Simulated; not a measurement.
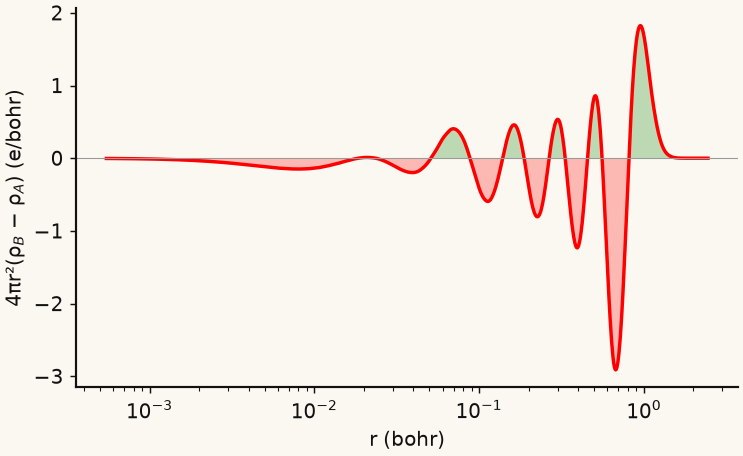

The U⁸⁵⁺ ion was computed in two configurations: [He] 2s2 2p2 6s1; [He] 2s2 2p2 7d1. Level of theory: non-relativistic Kohn-Sham, PBE, spin-unpolarised, spherical densities, point nucleus. Computed with the in-house radial solver.

The plot shows the radial density of run B less that of run A; on the logarithmic r axis, areas aren't charges.

> Which run is A and which is B? Where does the charge move?

A is [He] 2s2 2p2 6s1; B is [He] 2s2 2p2 7d1. B holds 0.61 electrons more than A where the difference is positive (most at r = 0.95 bohr) and 0.61 electrons fewer where it is negative (most at r = 0.67 bohr), with no net change. The energy of B less that of A is 773.6 eV.

Run times: two timed runs behind this took 0.03 s of wall time each, on one thread (processor not recorded).
